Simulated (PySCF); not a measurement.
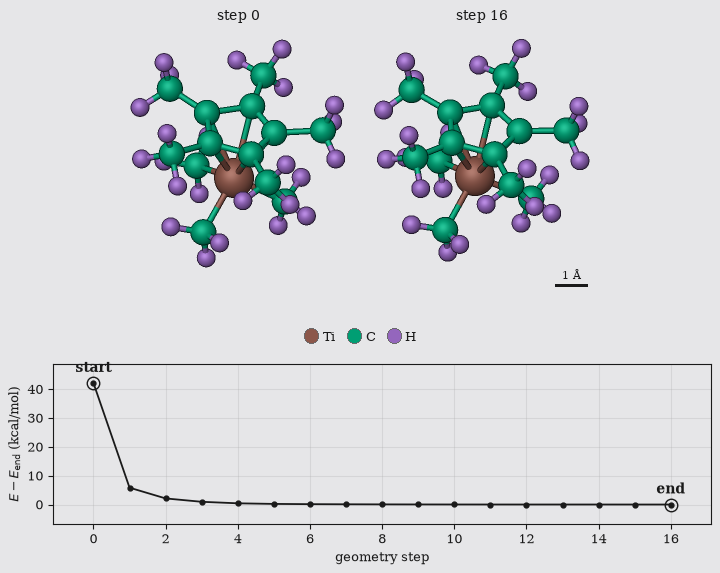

First and last geometry of a relaxation of C$_{13}$H$_{24}$Ti, with the history of the run. Style: ball-and-stick. Shown from a free direction.

The start comes from GFN2-xTB. Its atoms were then displaced at random by about 0.03 Å.

Method: PBE0-D3(BJ)/def2-SVP geometry optimisation, gas phase (PySCF). 

> What do the curves and the structures tell?

It converged. The largest move after the best rigid fit is that of an H atom, 0.25 Å. By element the largest moves are H 0.25 Å, C 0.19 Å, Ti 0.10 Å. Among the contacts that change: C–Ti 2.256 → 2.369 Å, C–C 1.524 → 1.422 Å, C–Ti 1.983 → 2.082 Å, C–H 1.008 → 1.103 Å. Bond angles that change, for instance: Ti–C–H 115.7° → 103.6°, Ti–C–H 103.3° → 115.1°, Ti–C–H 114.5° → 103.5°. After 16 geometry steps the energy has fallen by 42.1 kcal/mol.

Run time: the PBE0-D3(BJ)/def2-SVP geometry optimisation behind this (38 atoms in its input) needed 15 min on 2 threads of Intel Xeon at 2.6 GHz, with a peak memory of 3.5 GiB. The host was shared, so the time is rough.
